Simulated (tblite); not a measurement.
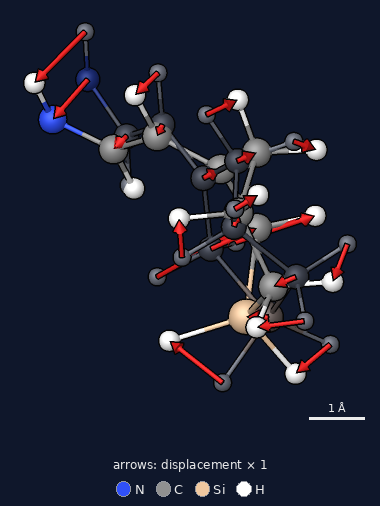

This is a relaxation of C$_{7}$H$_{13}$NSi. The starting structure is drawn faded, the final one solid; red arrows show the displacements, at their true length. The two geometries are superimposed by the best rigid fit.

A ball-and-stick model, seen from a free direction.

Theory: GFN2-xTB geometry optimisation, gas phase in tblite 0.8.0. 

Q: What happened in the run?

A: After 158 geometry steps the energy has fallen by 23.4 kcal/mol. The largest move after the best rigid fit is that of an H atom, 1.92 Å. By element the largest moves are H 1.92 Å, N 1.03 Å, C 0.95 Å, Si 0.42 Å. Some distances before and after: C–N 1.327 → 1.266 Å, C–Si 1.855 → 1.915 Å, C–H 1.126 → 1.093 Å, C–H 1.055 → 1.086 Å. Bond angles that change, for instance: N–C–C 115.2° → 127.1°, C–C–C 124.2° → 114.2°, C–C–Si 114.6° → 106.8°. Among other motions, torsion angles change about C–C by about 70°, C–Si by about 50°, C–C by about 40°. Cost: 2.5 s on 1 thread of Arm Neoverse N1, with other jobs on the host.
